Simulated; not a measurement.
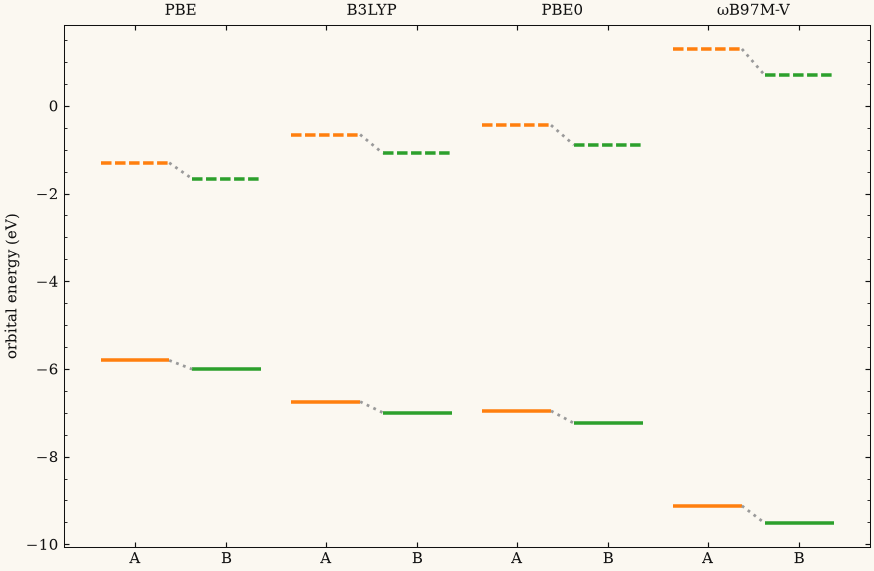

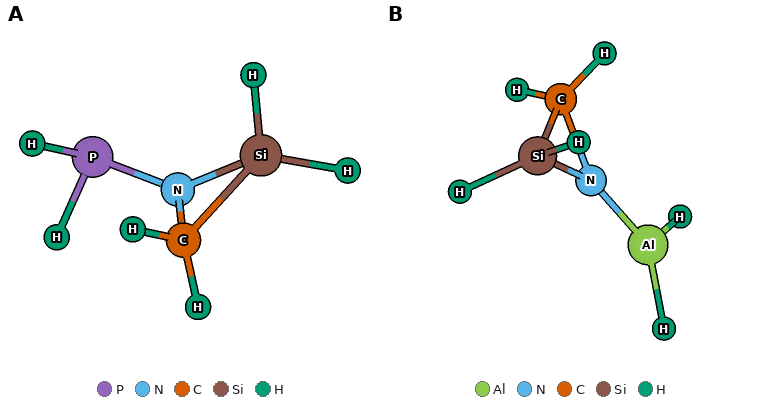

One change: A, CH₆NPSi (SMILES PN1C[SiH2]1), becomes B, CH₆AlNSi (SMILES [AlH2][N]1C[SiH2]1). PH₂ on N is replaced by AlH₂. HOMO (solid) and LUMO (dashed) computed in def2-TZVPP at PBE0-D4/def2-TZVP geometries, both minima by their frequencies, gas phase. Empty levels above zero depend strongly on the basis.

> What does the change do to HOMO and LUMO?

PBE: the HOMO falls by 0.20 eV, the LUMO falls by 0.36 eV, and the separation goes from 4.51 to 4.34 eV. B3LYP: the HOMO falls by 0.25 eV, the LUMO falls by 0.43 eV, and the separation goes from 6.09 to 5.92 eV. PBE0: the HOMO falls by 0.28 eV, the LUMO falls by 0.45 eV, and the separation goes from 6.52 to 6.35 eV. ωB97M-V: the HOMO falls by 0.40 eV, the LUMO falls by 0.60 eV, and the separation goes from 10.42 to 10.21 eV.

> Do the functionals agree on the effect?

They agree on the direction for both levels; the HOMO shift lies between −0.40 and −0.20 eV and the LUMO shift between −0.60 and −0.36 eV, while the separations themselves differ by up to 5.9 eV between functionals.
